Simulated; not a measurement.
## Relaxing antifluorite-type Li2O, size series (324 atoms)

Aim: bring antifluorite-type Li2O, size series (324 atoms) to a nearby minimum of the energy and see what moves.

Calculated with an electronic-structure code; Kohn-Sham DFT, LDA, PAW (set soft_2), plane waves.

## 1. Starting point

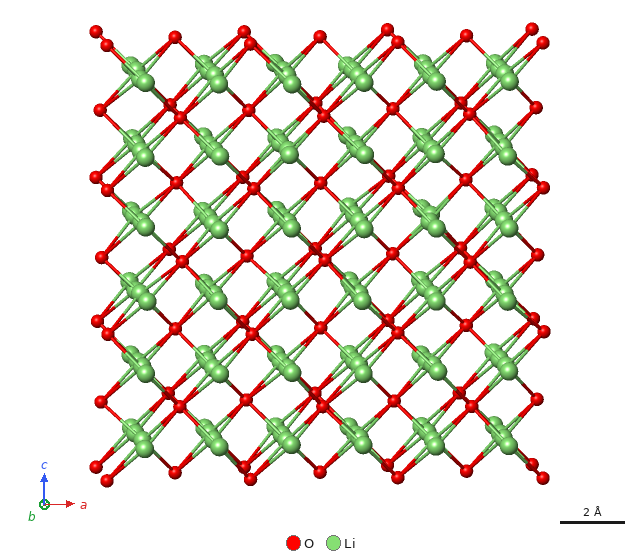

The cell as given, in part (oxygen red, lithium green). Drawn is a slice 8 Å thick, seen along the normal of the ac plane.

The cell holds 324 atoms: 108 O and 216 Li. Cell: a = 13.830 Å, b = 13.830 Å, c = 13.830 Å, α = 90.0°, β = 90.0°, γ = 90.0°. It derives from Li2O (fluorite-type), repeated 3×3×3. Antifluorite-type Li2O (a = 4.61 Å), 3 x 3 x 3 conventional cells; every coordinate displaced by a Gaussian of 0.03 Å.

Limits known from the start: Only the Γ point is sampled, in a cell whose shortest periodic width is 14 Å.

## 2. Single point at the start

The forces at the start show how far the geometry lies from a minimum of this functional.

input.yaml reads:

```yaml
crystal:
  lattice:
    - [13.83, 0.0, 0.0]
    - [0.0, 13.83, 0.0]
    - [0.0, 0.0, 13.83]
  atoms:
    - { symbol: O, position: [0.99782, 0.00239, 0.00189] }
    - { symbol: Li, position: [0.08221, 0.08501, 0.08694] }
    - { symbol: Li, position: [0.25275, 0.25072, 0.24948] }
    - { symbol: O, position: [0.00139, 0.16356, 0.16629] }
    [... 314 atom lines left out ...]
    - { symbol: O, position: [0.83454, 0.66682, 0.83212] }
    - { symbol: Li, position: [0.91851, 0.75079, 0.91549] }
    - { symbol: Li, position: [0.74649, 0.9173, 0.75227] }
    - { symbol: O, position: [0.83243, 0.83439, 0.66754] }
    - { symbol: Li, position: [0.92039, 0.91659, 0.75272] }
    - { symbol: Li, position: [0.75334, 0.75, 0.91626] }
kpoints:
  mp_grid: { grid: [1, 1, 1] }
hamiltonian:
  xc: lda
scf:
  occupations: { method: gaussian, width: 0.025 }
output:
  forces: true
  stress: true
  populations: intrinsic
  dos:
    method: { smearing: { sigma: 0.15 } }
    de: 0.1
    projected: { site_lists: { Li: [Li], O: [O] } }
  eigenvalues: true
```

Command:

```bash
> dft run input.yaml --threads 4 --pin off --max-ram 8192MiB --backend cpu --events-out ev --progress --plain --runs-dir out
```

Run time: 3.5 min. Hardware: 4 threads of Arm Neoverse V1, shared host; peak memory 4.7 GiB.

The program notes that it cut back its work space to fit the memory limit.

Read from the output:

| Quantity | Value |
| --- | --- |
| free energy | -103880.7379 eV |
| free energy per atom | -320.6196 eV/atom |
| SCF cycles | 9 |
| pressure | -5.89 GPa |
| r.m.s. force component | 0.224 eV/Å |
| longest force | 1.049 eV/Å |
| Fermi energy | 5.004 eV |
| gap (highest filled to lowest empty level) | 4.716 eV |

The r.m.s. force component of 0.22 eV/Å and the pressure of -5.9 GPa set the starting point.

Length of the force by element:

```tsv
element	coordination	atoms	mean length of the force (eV/Å)	spread	least	most
Li	all	216	0.322	0.141	0.0451	0.708
O	all	108	0.409	0.192	0.101	1.05
```

## 3. Relaxation

With the cell held, the atoms are moved downhill towards a nearby minimum.

input.yaml, the sections that differ from step 2:

```yaml
output:
  forces: true
relax:
  f_tol: 0.05
  max_steps: 72
# crystal, kpoints, hamiltonian, scf: as in step 2
```

It took 5.1 min on 4 threads; peak memory 4.8 GiB; 20 min of CPU time.

The steps of the relaxation:

```tsv
step	energy less that of the first step (eV)	largest force component (eV/Å)
1	0.0000	0.9242
2	-1.6991	0.4755
3	-2.7268	0.0074
4	-2.7268	0.0073
```

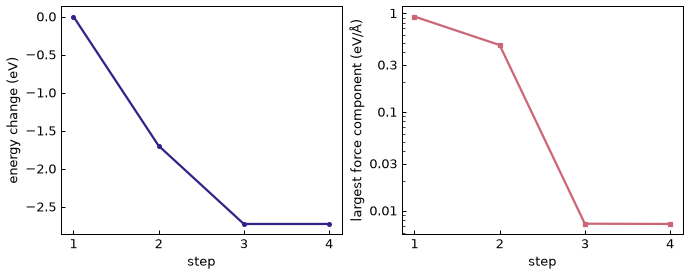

Energy and largest force along the relaxation.

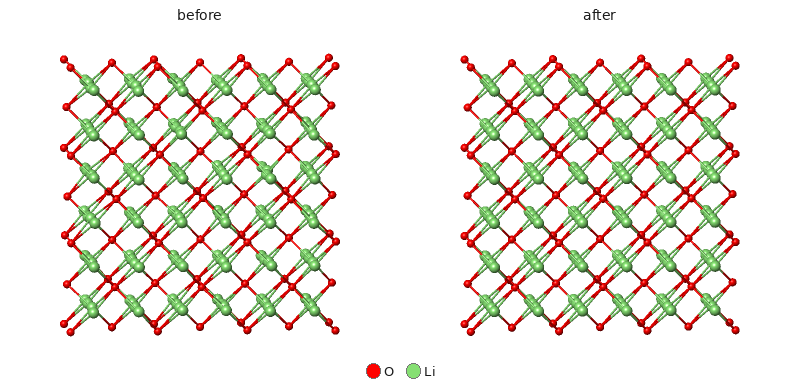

Before and after, at one scale. Drawn is a slice 8 Å thick, seen along the normal of the ac plane.

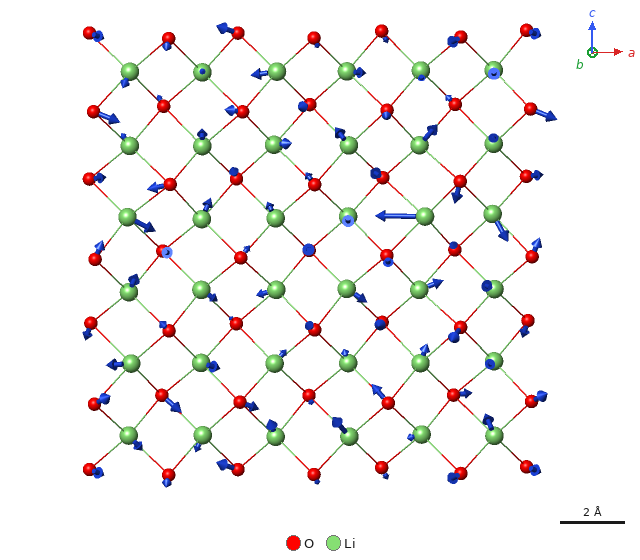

Displacements in the relaxation, exaggerated; the longest in the cell stands for 0.13 Å. Drawn is a slice 4 Å thick, seen along the normal of the ac plane.

The atoms that moved most (Å):

```tsv
atom	dx	dy	dz	length
Li269	-0.127	0.024	0.001	0.129
Li8	0.080	0.089	-0.019	0.121
Li239	0.059	0.057	0.054	0.098
Li279	0.007	0.095	-0.020	0.097
Li212	0.053	-0.053	0.061	0.097
O100	0.016	0.091	-0.020	0.095
Li254	-0.032	0.076	0.032	0.088
Li155	-0.043	-0.057	0.051	0.088
```

The relaxation changed the energy by -8.42 meV/atom, and atoms moved by 0.05 Å r.m.s., 0.13 Å at most.

## 4. Local order after relaxation

Bonds before and after, by the cutoffs listed below:

```tsv
pair	bonds before	bonds after	mean before (Å)	mean after (Å)	spread before (Å)	spread after (Å)
Li-O	864	864	1.997	1.996	0.041	0.001
```

Density 2.03 g/cm³, 8.164 Å³ an atom.

g(r), total and by pair (bins of 0.2 Å):

```tsv
r (Å)	total	Li-Li	Li-O	O-O
1.90	4.42	0.00	9.95	0.00
2.10	0.01	0.00	0.03	0.00
2.30	2.40	5.40	0.00	0.00
2.50	0.00	0.00	0.00	0.00
2.70	0.00	0.00	0.00	0.00
2.90	0.00	0.00	0.00	0.00
3.10	0.00	0.00	0.00	0.00
3.30	3.63	5.45	0.00	10.90
3.50	0.00	0.00	0.00	0.00
3.70	0.00	0.00	0.00	0.00
3.90	4.64	2.46	8.00	0.00
4.10	0.00	0.00	0.00	0.00
4.30	0.00	0.00	0.00	0.00
4.50	0.00	0.00	0.00	0.00
4.70	0.91	1.36	0.00	2.73
4.90	0.00	0.00	0.00	0.00
5.10	4.00	4.37	4.63	0.00
5.30	0.00	0.00	0.00	0.00
5.50	0.00	0.00	0.00	0.00
5.70	2.46	3.69	0.00	7.40
5.90	1.94	0.00	4.37	0.00
6.10	0.00	0.00	0.00	0.00
6.30	0.00	0.00	0.00	0.00
6.50	0.92	1.38	0.00	2.75
6.70	0.00	0.00	0.00	0.00
6.90	3.58	3.05	5.00	0.00
7.10	0.00	0.00	0.00	0.00
7.30	1.48	2.21	0.00	4.42
```

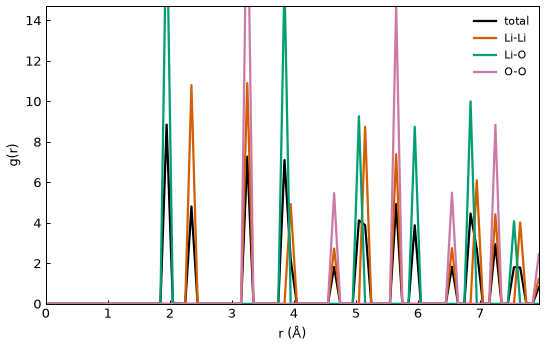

Pair distribution functions, with peaks cut at 14.

Bonds by pair of elements; cutoffs follow the first minimum of g(r), held within bounds set by covalent radii, and pairs that aren't listed don't count as bonded:

```tsv
pair A-B	cutoff (Å)	bonds	mean length (Å)	spread (Å)	shortest (Å)	B about A	A about B
Li-O	2.38	864	2.00	0.001	1.99	4	8
```

How many atoms have how many bonded neighbours:

```tsv
element	mean	4	8
Li	4	216	0
O	8	0	108
```

Bond angles (no mean is given where the spread exceeds 20°):

```tsv
angle	count	mean (°)	spread (°)
Li-O-Li	3024	-	-
O-Li-O	1296	110	0.1
```

With the cutoffs above, all Li atoms have 4 and all O atoms have 8 bonded neighbours.

## 5. Single point at the relaxed geometry

One more single point at the end of the walk gives the fuller output and checks the residual forces.

input.yaml reads:

```yaml
crystal:
  lattice:
    - [13.83, 0.0, 0.0]
    - [0.0, 13.83, 0.0]
    - [0.0, 0.0, 13.83]
  atoms:
    - { symbol: O, position: [4.0e-05, 0.99977, 0.99999] }
    - { symbol: Li, position: [0.08342, 0.08312, 0.0833] }
    - { symbol: Li, position: [0.25017, 0.24967, 0.24981] }
    - { symbol: O, position: [3.0e-05, 0.16643, 0.16655] }
    [... 314 atom lines left out ...]
    - { symbol: O, position: [0.83336, 0.66642, 0.83329] }
    - { symbol: Li, position: [0.91663, 0.74969, 0.91676] }
    - { symbol: Li, position: [0.74996, 0.91657, 0.74992] }
    - { symbol: O, position: [0.8333, 0.83311, 0.66667] }
    - { symbol: Li, position: [0.91671, 0.9164, 0.75013] }
    - { symbol: Li, position: [0.74995, 0.7498, 0.9166] }
kpoints:
  mp_grid: { grid: [1, 1, 1] }
hamiltonian:
  xc: lda
scf:
  occupations: { method: gaussian, width: 0.025 }
output:
  forces: true
  stress: true
  populations: intrinsic
  dos:
    method: { smearing: { sigma: 0.08 } }
    de: 0.1
    projected: { site_lists: { Li: [Li], O: [O] } }
  eigenvalues: true
  write_density: true
  write_potential: true
  volumetric_format: npy
```

Wall time 3.4 min (4 threads); peak memory 4.7 GiB.

Read from the output:

```
free energy                                      : -103883.4647 eV
free energy per atom                             : -320.6280 eV/atom
SCF cycles                                       : 7
pressure                                         : -6.191 GPa
r.m.s. force component                           : 0.00223 eV/Å
longest force                                    : 0.01059 eV/Å
Fermi energy                                     : 5.006 eV
gap (highest filled to lowest empty level) : 4.823 eV
```

Intrinsic-atomic-orbital charges by element:

```tsv
element	coordination	atoms	mean charge (e)	spread	least	most
Li	all	216	0.712	0	0.712	0.712
O	all	108	-1.42	0	-1.42	-1.42
```

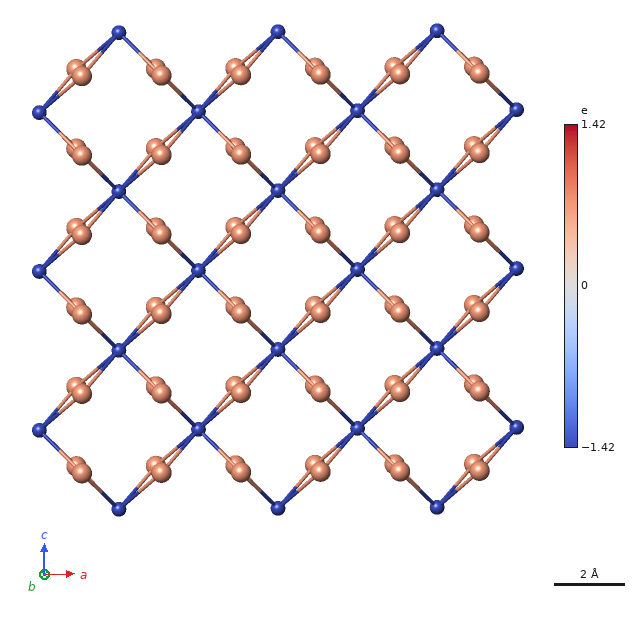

Atoms coloured by intrinsic-atomic-orbital charge. Drawn is a slice 4 Å thick, seen along the normal of the ac plane.

Density of states as counts of states in windows of 1 eV (from the Fermi level), total and the larger projections:

```tsv
from (eV)	to (eV)	total	O p	Li s
-14	-6	0.0	0.0	0.0
-6	-5	14.8	11.7	2.9
-5	-4	158.3	130.8	20.5
-4	-3	384.3	355.4	18.3
-3	-2	90.6	88.2	0.3
-2	2	0.0	0.0	0.0
2	3	8.0	0.0	1.3
3	4	47.2	3.8	12.7
4	5	97.9	12.2	38.6
```

The curve was stored every 0.10 eV, coarse against its broadening of 0.08 eV, so these counts are rough.

Between -26 and -14 eV lie 216 more states.

The stored curve holds about 864 of the 1296 electrons; the rest, give or take the few that broadening carries across the Fermi level, lie in deeper levels below its range.

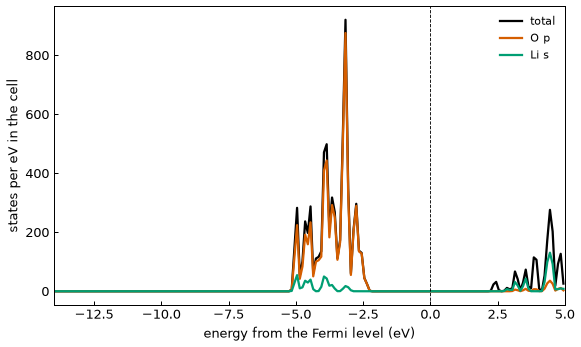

Total and projected density of states, with the broadening of the input.

The levels nearest the highest filled one (over half full), pooled over k-points and spins:

```tsv
level less the highest filled one (eV)	occupation
-0.178	2
-0.178	2
-0.177	2
0	2
0	2
0	2
4.82	0
4.82	0
4.82	0
5.29	0
5.59	0
5.59	0
```

Mean intrinsic-atomic-orbital charges: Li +0.71, O -1.42 e.

## 6. Results

```json
{
  "energy change in the relaxation": "-8.416 meV/atom",
  "r.m.s. displacement": "0.05 Å",
  "largest displacement": "0.129 Å",
  "free energy per atom": "-320.6280 eV/atom",
  "density": "2.026 g/cm³",
  "pressure": "-6.191 GPa",
  "r.m.s. force component": "0.00223 eV/Å",
  "gap (highest filled to lowest empty level)": "4.823 eV",
  "wall time of the 3 DFT runs": "12 min"
}
```

Relaxation lowers the energy by 8.42 meV/atom and moves atoms by 0.05 Å r.m.s.; the r.m.s. force component goes from 0.22 to 0.0022 eV/Å, the pressure goes from -5.9 to -6.2 GPa, and the gap from 4.72 to 4.82 eV. By the final cutoffs no bond was broken or made. The r.m.s. move is of the size of the random displacements put into the start (0.052 Å r.m.s. in three dimensions). From the first step to the last the energy fell by 2.727 eV, and the largest move was 0.13 Å (Li269). The Li-O bonds go from 1.997 Å (spread 0.041) to 1.996 Å (spread 0.001). With the cutoffs above, all Li atoms have 4 and all O atoms have 8 bonded neighbours. Between filled and empty levels lie 4.82 eV at Γ alone; the mesh holds the band edges only if they fold onto it, so the gap at this level can be narrower or closed, while local or semilocal functionals tend to narrow gaps against experiment.

What to keep in mind: The pressure of -6.2 GPa means that a free cell would contract at this level.

[Logs are printed without paths, hosts, clocks, repeated set-up lines and the standing remarks that a program may print on its own settings, such as how far it seeks lower states.]

[Hosts, paths, dates, database ids (printed as entryN), source tags and the programs' standing remarks are cut or masked in the printed files.]
